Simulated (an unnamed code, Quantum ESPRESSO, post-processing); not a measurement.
# honeycomb BP, 1 layer in a field-effect set-up, part 4 of 7

Wanted: induced charge and band edges of honeycomb BP, 1 layer beside a charged plate.

Quantum ESPRESSO 7.5; plane-wave DFT, LDA, GBRV ultrasoft pseudopotentials; geometry by the unnamed code with PAW datasets.

So far. Step 3 (SCF with pw.x: neutral sheet, no gate): The run needed 16 iterations to bring the estimated error under 1e-07 Ry. Step 6 (Bands along a path: neutral sheet, no gate): Along this path the valence top lies at K and the conduction bottom at K.

## Step 7: SCF with pw.x: charge -0.0357 e against a gate

gate = .true. adds a charged plate at zgate that balances tot_charge; a barrier (block_1 to block_2, block_height) keeps the electrons off it, and dipfield leaves the far side free of field. Negative tot_charge adds electrons. The total energies that the log prints beside a gate are not used here.

g1.in

```
&control
  prefix = 'g1'
  outdir = './out'
  pseudo_dir = './pseudo'
  calculation = 'scf'
  tprnfor = .true.
  tefield = .true.
  dipfield = .true.
  gate = .true.
/
&system
  ibrav = 0
  nat = 2
  ntyp = 2
  ecutwfc = 40
  ecutrho = 200
  occupations = 'smearing'
  smearing = 'fd'
  degauss = 0.004
  edir = 3
  emaxpos = 0.251636
  eopreg = 0.01
  eamp = 0.0
  zgate = 0.263636
  block = .true.
  block_1 = 0.172727
  block_2 = 0.354545
  block_height = 2.0
  tot_charge = -0.0357
  nbnd = 10
/
&electrons
  conv_thr = 1e-07
  mixing_beta = 0.4
  electron_maxstep = 120
  mixing_mode = 'local-TF'
  startingpot = 'file'
/
ATOMIC_SPECIES
  P   30.9738  p_lda_v1.5.uspp.F.UPF
  B   10.8100  b_lda_v1.4.uspp.F.UPF
CELL_PARAMETERS angstrom
  3.21398462625137 0.00000000000000 0.00000000000000
  -1.60699231312569 2.78339233370633 -0.00000000000000
  0.00000000000000 0.00000000000000 22.00000000000000
ATOMIC_POSITIONS crystal
  P   0.666666666667 0.333333333333 0.499999988384
  B   0.333333333333 0.666666666667 0.500000011616
K_POINTS automatic
  12 12 1 0 0 0
```

On the command line:

```sh
$ cp -r out/g0.save out/g1.save
$ OMP_NUM_THREADS=1 mpirun -n 2 pw.x -nk 2 -in g1.in > g1.out
```

The program printed:

```text
[banner, memory and clock lines left out]
Program PWSCF v.7.5 starts
[citation notice left out]

[...]
Message from routine setup:
[...]
bravais-lattice index     =            0
     lattice parameter (alat)  =       6.0736  a.u.
     unit-cell volume          =    1328.1206 (a.u.)^3
     number of atoms/cell      =            2
     number of atomic types    =            2
     number of electrons       =         8.04
     number of Kohn-Sham states=           10
     kinetic-energy cutoff     =      40.0000  Ry
     charge density cutoff     =     200.0000  Ry
     scf convergence threshold =      1.0E-07
     mixing beta               =       0.4000
     number of iterations used =            8  local-TF  mixing
     Exchange-correlation=  SLA  PZ   NOGX NOGC
                           (   1   1   0   0   0   0   0)

[...]
PseudoPot. # 1 for P  read from file:
     ./pseudo/p_lda_v1.5.uspp.F.UPF
     Pseudo is Ultrasoft + core correction, Zval =  5.0
     Generated by new atomic code, or converted to UPF format
     Using radial grid of  903 points,  6 beta functions with:
                l(1) =   0
                l(2) =   0
                l(3) =   1
                l(4) =   1
                l(5) =   2
                l(6) =   2
     Q(r) pseudized with  8 coefficients,  rinner =    1.300   1.300   1.300
                                                       1.300   1.300

     PseudoPot. # 2 for B  read from file:
     ./pseudo/b_lda_v1.4.uspp.F.UPF
     Pseudo is Ultrasoft + core correction, Zval =  3.0
     Generated by new atomic code, or converted to UPF format
     Using radial grid of  781 points,  4 beta functions with:
                l(1) =   0
                l(2) =   0
                l(3) =   1
                l(4) =   1
     Q(r) pseudized with  8 coefficients,  rinner =    1.100   1.100   1.100

     atomic species   valence    mass     pseudopotential
     P                 5.00    30.97380     P ( 1.00)
     B                 3.00    10.81000     B ( 1.00)

      6 Sym. Ops. (no inversion) found

                                    s                        frac. trans.

      isym =  1     identity

 cryst.   s( 1) = (     1          0          0      )
                  (     0          1          0      )
                  (     0          0          1      )

 cart.    s( 1) = (  1.0000000 -0.0000000  0.0000000 )
                  (  0.0000000  1.0000000  0.0000000 )
                  (  0.0000000  0.0000000  1.0000000 )

      isym =  2     120 deg rotation - cryst. axis [0,0,1]

 cryst.   s( 2) = (     0          1          0      )
                  (    -1         -1          0      )
                  (     0          0          1      )

 cart.    s( 2) = ( -0.5000000 -0.8660254  0.0000000 )
                  (  0.8660254 -0.5000000  0.0000000 )
                  (  0.0000000  0.0000000  1.0000000 )

      isym =  3     120 deg rotation - cryst. axis [0,0,-1]

 cryst.   s( 3) = (    -1         -1          0      )
                  (     1          0          0      )
                  (     0          0          1      )

 cart.    s( 3) = ( -0.5000000  0.8660254  0.0000000 )
                  ( -0.8660254 -0.5000000  0.0000000 )
                  (  0.0000000  0.0000000  1.0000000 )

      isym =  4     inv. 180 deg rotation - cart. axis [1,0,0]

 cryst.   s( 4) = (    -1          0          0      )
                  (     1          1          0      )
                  (     0          0          1      )

 cart.    s( 4) = ( -1.0000000 -0.0000000  0.0000000 )
                  (  0.0000000  1.0000000  0.0000000 )
                  (  0.0000000  0.0000000  1.0000000 )

      isym =  5     inv. 180 deg rotation - cryst. axis [0,1,0]

 cryst.   s( 5) = (     1          1          0      )
                  (     0         -1          0      )
                  (     0          0          1      )

 cart.    s( 5) = (  0.5000000  0.8660254  0.0000000 )
                  (  0.8660254 -0.5000000  0.0000000 )
                  (  0.0000000  0.0000000  1.0000000 )

      isym =  6     inv. 180 deg rotation - cryst. axis [1,1,0]

 cryst.   s( 6) = (     0         -1          0      )
                  (    -1          0          0      )
                  (     0          0          1      )

 cart.    s( 6) = (  0.5000000 -0.8660254  0.0000000 )
                  ( -0.8660254 -0.5000000  0.0000000 )
                  (  0.0000000  0.0000000  1.0000000 )

[...]
number of k points=    19  Fermi-Dirac smearing, width (Ry)=  0.0040
[...]
Dense  grid:    63613 G-vectors     FFT dimensions: (  27,  27, 192)

     Smooth grid:    45395 G-vectors     FFT dimensions: (  25,  25, 180)

     Adding charged plate to compensate the charge of the system - add_gatefield
     see PRB 89, 245406 (2014), works only for 2D systems perpendicular to z
                                i.e. 3rd lattice vector is (0,0,c)

        prefactor of the potential in [Ha a.u.]:    -0.007022
               position of the gate within cell:     0.26364
         ion-gate + gate-gate contribution to the total energy:    -0.839553
                         gate-gate contribution:     0.001737

        Adding potential to prevent charge spilling into region of the gate
        Potential is linearly increased and decreased within the first/last eopreg of block_size
[...]
[...]
------------------
     c_bands:  1 eigenvalues not converged
[...]
negative rho (up, down):  1.616E-03 0.000E+00

[...]
Dipole               -0.2441 Ry au,         -0.6204 Debye
[...]
total energy              =     -22.71627297 Ry
     estimated scf accuracy    <       0.00002327 Ry

     iteration #  6     ecut=    40.00 Ry     beta= 0.40
[...]
[...]
------------------
[...]
negative rho (up, down):  1.214E-03 0.000E+00

[...]
Dipole               -0.2476 Ry au,         -0.6294 Debye
[...]
total energy              =     -22.71626535 Ry
     estimated scf accuracy    <       0.00001345 Ry

     iteration #  7     ecut=    40.00 Ry     beta= 0.40
[...]
[...]
------------------
[...]
negative rho (up, down):  7.125E-04 0.000E+00

[...]
Dipole               -0.2610 Ry au,         -0.6634 Debye
[...]
total energy              =     -22.71625025 Ry
     estimated scf accuracy    <       0.00000914 Ry

     iteration #  8     ecut=    40.00 Ry     beta= 0.40
[...]
[...]
------------------
[...]
negative rho (up, down):  4.597E-04 0.000E+00

[...]
Dipole               -0.2669 Ry au,         -0.6783 Debye
[...]
total energy              =     -22.71624926 Ry
     estimated scf accuracy    <       0.00000225 Ry

     iteration #  9     ecut=    40.00 Ry     beta= 0.40
[...]
[...]
------------------
[...]
negative rho (up, down):  4.091E-04 0.000E+00

[...]
Dipole               -0.2675 Ry au,         -0.6799 Debye
[...]
total energy              =     -22.71624931 Ry
     estimated scf accuracy    <       0.00000224 Ry

     iteration # 10     ecut=    40.00 Ry     beta= 0.40
[...]
[...]
------------------
[...]
negative rho (up, down):  2.433E-04 0.000E+00

[...]
Dipole               -0.2682 Ry au,         -0.6817 Debye
[...]
total energy              =     -22.71624873 Ry
     estimated scf accuracy    <       0.00000022 Ry

     iteration # 11     ecut=    40.00 Ry     beta= 0.40
[...]
[...]
------------------
[...]
negative rho (up, down):  2.177E-04 0.000E+00

[...]
Dipole               -0.2680 Ry au,         -0.6811 Debye
[...]
End of self-consistent calculation

          k = 0.0000 0.0000 0.0000 (  5603 PWs)   bands (ev):

   -17.0023  -7.6018  -5.0403  -5.0403   0.4624   1.2131   1.2131   1.8212
     2.1860   2.4337

     occupation numbers
     1.0000   1.0000   1.0000   1.0000   0.0000   0.0000   0.0000   0.0000
     0.0000   0.0000

          k = 0.0000 0.0962 0.0000 (  5645 PWs)   bands (ev):

   -16.8975  -7.4868  -5.5688  -5.2446   0.5718   1.0279   1.6404   1.9666
     2.4019   2.8665

     occupation numbers
     1.0000   1.0000   1.0000   1.0000   0.0000   0.0000   0.0000   0.0000
     0.0000   0.0000

[...]
the Fermi energy is    -2.2826 ev

!    total energy              =     -22.71624875 Ry
     estimated scf accuracy    <       0.00000004 Ry
     smearing contrib. (-TS)   =      -0.00015068 Ry
     internal energy E=F+TS    =     -22.71609807 Ry

     The total energy is F=E-TS. E is the sum of the following terms:
     one-electron contribution =    -140.53711814 Ry
     hartree contribution      =      71.48732610 Ry
     xc contribution           =      -8.84241156 Ry
     ewald contribution        =      56.01497908 Ry
     electric field correction =       0.00067948 Ry
     gate field correction     =      -0.83955303 Ry

     convergence has been achieved in  11 iterations

     negative rho (up, down):  2.177E-04 0.000E+00

     Forces acting on atoms (cartesian axes, Ry/au):

     atom    1 type  1   force =     0.00000000    0.00000000    0.00055439
     atom    2 type  2   force =     0.00000000    0.00000000   -0.00055439
     The non-local contrib.  to forces
     atom    1 type  1   force =     0.00000000   -0.00000000   -0.00080114
     atom    2 type  2   force =     0.00000000   -0.00000000   -0.00298408
     The ionic contribution  to forces
     atom    1 type  1   force =    -0.00000000    0.00000000   -0.00000272
     atom    2 type  2   force =     0.00000000   -0.00000000    0.00000272
     The local contribution  to forces
     atom    1 type  1   force =    -0.00000000    0.00000000   -0.06091043
     atom    2 type  2   force =     0.00000000   -0.00000000   -0.03487619
     The core correction contribution to forces
     atom    1 type  1   force =     0.00000000   -0.00000000   -0.00008379
     atom    2 type  2   force =    -0.00000000    0.00000000   -0.00001145
     The Hubbard contrib.    to forces
     atom    1 type  1   force =     0.00000000    0.00000000    0.00000000
     atom    2 type  2   force =     0.00000000    0.00000000    0.00000000
     The SCF correction term to forces
     atom    1 type  1   force =    -0.00000000   -0.00000000    0.00023355
     atom    2 type  2   force =    -0.00000000    0.00000000    0.00014697

     Gate contribution to forces:
     atom    1 type  1   force =    -0.00000000    0.00000000    0.03702260
     atom    2 type  2   force =    -0.00000000    0.00000000    0.02221356

     Total force =     0.000784     Total SCF correction =     0.000276
     SCF correction compared to forces is large: reduce conv_thr to get better values

[...]
```

Read from the output:

- Fermi energy: -2.283 eV

The run needed 11 iterations to bring the estimated error under 1e-07 Ry.

## Step 8: Density by pp.x

g1.rho.in

```
&inputpp
  prefix = 'g1'
  outdir = './out'
  filplot = 'g1.rho.dat'
  plot_num = 0
/
```

On the command line:

```sh
$ OMP_NUM_THREADS=1 mpirun -n 2 pp.x -in g1.rho.in > g1.rho.out
```

Read from the output:

```
electrons by integration : 8.036 e
```

The density integrates to 8.036 electrons, as the 8.04 of the input ask.

## Step 9: Potential by pp.x

The potential should show the barrier, the kink at the plate, the step of the dipole correction and a flat far side.

g1.pot.in

```
&inputpp
  prefix = 'g1'
  outdir = './out'
  filplot = 'g1.pot.dat'
  plot_num = 11
/
```

On the command line:

```sh
$ OMP_NUM_THREADS=1 mpirun -n 2 pp.x -in g1.pot.in > g1.pot.out
```

The program printed:

```text
[banner, memory and clock lines left out]
Program POST-PROC v.7.5 starts
[citation notice left out]

[...]
./out/g1.save/

[...]
negative rho (up, down):  2.177E-04 0.000E+00

     Adding external electric field

     Computed dipole along edir(3) :
        Dipole               -0.2680 Ry au,         -0.6811 Debye
        Dipole field         -0.0025 Ry au,

        Potential amp.        0.2087 Ry
        Total length         41.1582 bohr

     Calling punch_plot, plot_num =  11

     Adding external electric field

     Computed dipole along edir(3) :
        Dipole               -0.2680 Ry au,         -0.6811 Debye
        Dipole field         -0.0025 Ry au,

        Potential amp.        0.2087 Ry
        Total length         41.1582 bohr

     Writing data to file  g1.pot.dat
     Message from routine chdens:
     namelist plot not found or invalid, exiting
```

Electrostatic potential energy of an electron, with the sawtooth; zero at the Fermi level. Table of potential energy, planar mean by z:

```csv
z (Å),"potential energy, planar mean (eV)"
0,4.24
2,4.24
4,29.0
6,28.7
8,2.96
10,0.496
12,0.587
14,4.24
16,4.24
18,4.24
20,4.24
```

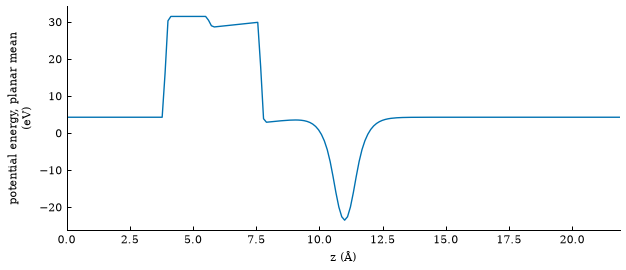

Potential energy, planar mean, plotted against z.

## Step 10: Induced charge

Planar mean against z:

```csv
z (Å),planar mean (e/Å³)
5,-3.2e-8
6,-7.7e-7
7,-1.7e-5
8,2.0e-6
9,0.00107
10,0.00308
11,-9.2e-4
12,1.5e-4
13,-7.5e-5
14,-8.9e-6
15,-6.2e-7
16,-3.7e-8
```

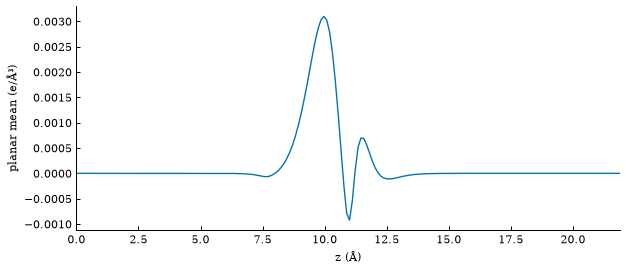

Planar mean against z.

Table of running integral, electrons below z by z:

```csv
z (Å),"running integral, electrons below z (e/Å²)"
6,-2.9e-7
8,-4.7e-5
10,0.00276
12,0.00410
14,0.00399
16,0.00399
18,0.00399
20,0.00399
```

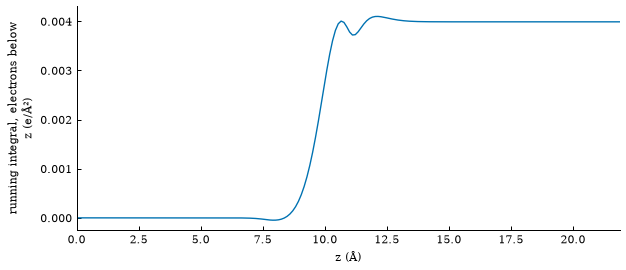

Running integral, electrons below z, plotted against z.

## Step 11: Self-consistent run: charge 0.0357 e against a gate

g2.in, as its differences from the input of step 7:

```diff
@@ -1,3 +1,3 @@
 &control
-  prefix = 'g1'
+  prefix = 'g2'
   outdir = './out'
@@ -28,3 +28,3 @@
   block_height = 2.0
-  tot_charge = -0.0357
+  tot_charge = 0.0357
   nbnd = 10
```

On the command line:

```sh
$ cp -r out/g1.save out/g2.save
$ OMP_NUM_THREADS=1 mpirun -n 2 pw.x -nk 2 -in g2.in > g2.out
```

The program printed:

```text
[banner, memory and clock lines left out]
Program PWSCF v.7.5 starts
[...]
Message from routine setup:
[...]
number of electrons       =         7.96
     number of Kohn-Sham states=           10
     kinetic-energy cutoff     =      40.0000  Ry
     charge density cutoff     =     200.0000  Ry
[...]
number of k points=    19  Fermi-Dirac smearing, width (Ry)=  0.0040
[...]
Dense  grid:    63613 G-vectors     FFT dimensions: (  27,  27, 192)
[...]
The initial density is read from file :
[...]
negative rho (up, down):  2.157E-04 0.000E+00
[...]
Starting wfcs are    8 randomized atomic wfcs +    2 random wfcs
[...]
negative rho (up, down):  4.397E-04 0.000E+00
[...]
estimated scf accuracy    <       0.02690876 Ry
[...]
negative rho (up, down):  2.534E-03 0.000E+00
[...]
estimated scf accuracy    <       0.01498506 Ry
[...]
negative rho (up, down):  2.463E-03 0.000E+00
[...]
estimated scf accuracy    <       0.00087152 Ry
[...]
negative rho (up, down):  2.197E-03 0.000E+00
[...]
estimated scf accuracy    <       0.00021582 Ry
[...]
negative rho (up, down):  7.132E-04 0.000E+00
[...]
estimated scf accuracy    <       0.00013259 Ry
[...]
negative rho (up, down):  3.325E-04 0.000E+00
[...]
estimated scf accuracy    <       0.00008179 Ry
[...]
negative rho (up, down):  7.063E-04 0.000E+00
[...]
estimated scf accuracy    <       0.00008581 Ry
[...]
negative rho (up, down):  4.740E-04 0.000E+00
[...]
estimated scf accuracy    <       0.00002262 Ry
[...]
negative rho (up, down):  4.558E-04 0.000E+00
[...]
estimated scf accuracy    <       0.00001003 Ry
[...]
negative rho (up, down):  2.644E-04 0.000E+00
[...]
estimated scf accuracy    <       0.00000326 Ry
[...]
negative rho (up, down):  2.348E-04 0.000E+00
[...]
estimated scf accuracy    <       0.00000047 Ry
[...]
negative rho (up, down):  2.364E-04 0.000E+00
[...]
Total length         41.1582 bohr
[...]
estimated scf accuracy    <       0.00000035 Ry
[...]
negative rho (up, down):  2.205E-04 0.000E+00
[...]
Computed dipole along edir(3) :
[...]
Dipole                0.2591 Ry au,          0.6586 Debye
        Dipole field          0.0025 Ry au,
        Potential amp.       -0.2018 Ry
        Total length         41.1582 bohr
[...]
the Fermi energy is    -4.2183 ev
!    total energy              =     -21.13391837 Ry
     estimated scf accuracy    <       0.00000006 Ry
     smearing contrib. (-TS)   =      -0.00013129 Ry
     internal energy E=F+TS    =     -21.13378708 Ry
[...]
one-electron contribution =    -139.64157423 Ry
     hartree contribution      =      70.44679317 Ry
     xc contribution           =      -8.80112096 Ry
     ewald contribution        =      56.01497908 Ry
     electric field correction =       0.00063530 Ry
     gate field correction     =       0.84650057 Ry
     convergence has been achieved in  13 iterations
     negative rho (up, down):  2.205E-04 0.000E+00
[...]
Total force =     0.000598     Total SCF correction =     0.000385
[...]
```

This step gave:

```
Fermi energy : -4.218 eV
```

## Step 12: Density by pp.x

g2.rho.in

```
&inputpp
  prefix = 'g2'
  outdir = './out'
  filplot = 'g2.rho.dat'
  plot_num = 0
/
```

On the command line:

```sh
$ OMP_NUM_THREADS=1 mpirun -n 2 pp.x -in g2.rho.in > g2.rho.out
```

Read from the output:

- electrons by integration: 7.964 e

## Step 13: Potential by pp.x

plot_num = 11 writes the bare and Hartree potential. It leaves out exchange and correlation, which fade slowly, so it flattens close to the surface.

g2.pot.in

```
&inputpp
  prefix = 'g2'
  outdir = './out'
  filplot = 'g2.pot.dat'
  plot_num = 11
/
```

On the command line:

```sh
$ OMP_NUM_THREADS=1 mpirun -n 2 pp.x -in g2.pot.in > g2.pot.out
```

(Part 4 of 7 ends here.)

[Logs are printed without paths, hosts, clocks, repeated set-up lines and the standing remarks that a program may print on its own settings, such as how far it seeks lower states.]

[Hosts, paths, dates, database ids (printed as entryN), source tags and the programs' standing remarks are cut or masked in the printed files.]

[Maps of the electrostatic potential energy from the unnamed code leave out the sawtooth potential of an applied field or a dipole correction, so their vacuum need not be flat; planar profiles and work functions include it.]
